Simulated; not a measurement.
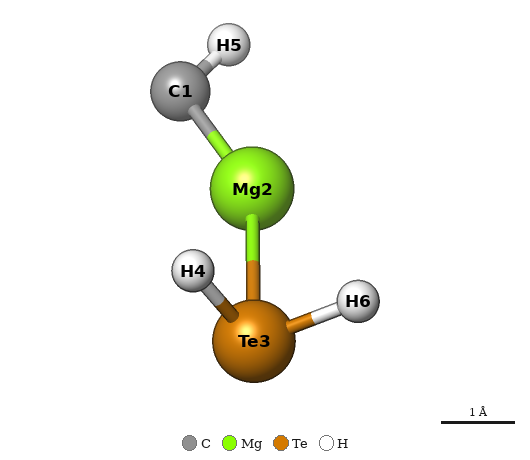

Atoms carry their numbers in the input. Charge +1, singlet. Computed geometry: PBE0-D4/def2-TZVP optimisation. No frequency run is at hand to confirm it as a minimum.

### What is the geometry at Te3?

Te3 has 3 neighbours (Mg2 at 2.90, H4 at 1.66, H6 at 1.66 Å); the arrangement is trigonal pyramidal.

### How are the neighbours of atom 1 arranged?

C1 has 2 neighbours (Mg2 at 2.11, H5 at 1.11 Å); the arrangement is bent.

### How are the neighbours of atom 2 arranged?

Mg2 has 2 neighbours (C1 at 2.11, Te3 at 2.90 Å); the arrangement is bent.

The PBE0-D4/def2-TZVP run behind this (6 atoms in its input) took 51 s on 2 threads of Arm Neoverse V1. The host was shared with other jobs. The program was a development build.
